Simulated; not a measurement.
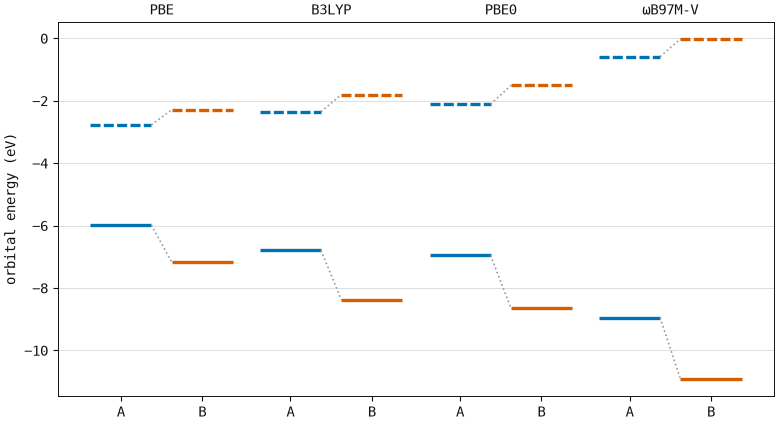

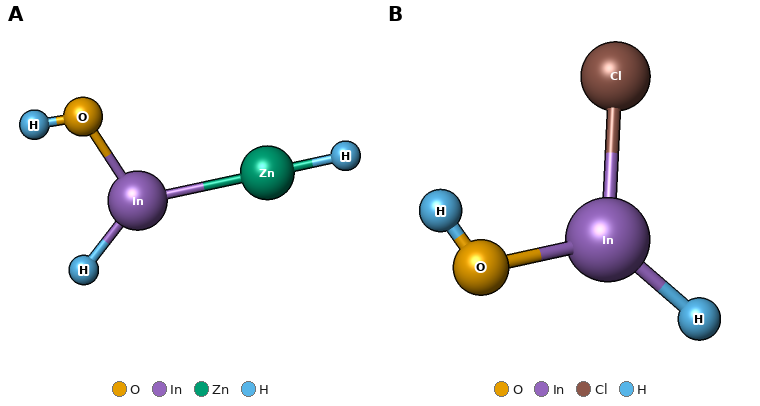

One change: A, ZnInH₃O (SMILES [OH][InH][ZnH]), becomes B, InH₂OCl (SMILES [OH][InH][Cl]). ZnH on In is replaced by Cl. HOMO (solid) and LUMO (dashed) computed in def2-TZVPP at PBE0-D4/def2-TZVP geometries, both minima by their frequencies, gas phase.

What does the change do to HOMO and LUMO?

Answer. PBE: the HOMO falls by 1.20 eV, the LUMO rises by 0.48 eV, and the separation goes from 3.21 to 4.89 eV. B3LYP: the HOMO falls by 1.58 eV, the LUMO rises by 0.55 eV, and the separation goes from 4.44 to 6.57 eV. PBE0: the HOMO falls by 1.69 eV, the LUMO rises by 0.60 eV, and the separation goes from 4.84 to 7.13 eV. ωB97M-V: the HOMO falls by 1.97 eV, the LUMO rises by 0.57 eV, and the separation goes from 8.36 to 10.91 eV.

Do the functionals agree on the effect?

Answer. They agree on the direction for both levels; the HOMO shift lies between −1.97 and −1.20 eV and the LUMO shift between 0.48 and 0.60 eV, while the separations themselves differ by up to 6.0 eV between functionals.

Caveats: core potentials past krypton; spin-orbit coupling is left out, and with In it can shift these values.
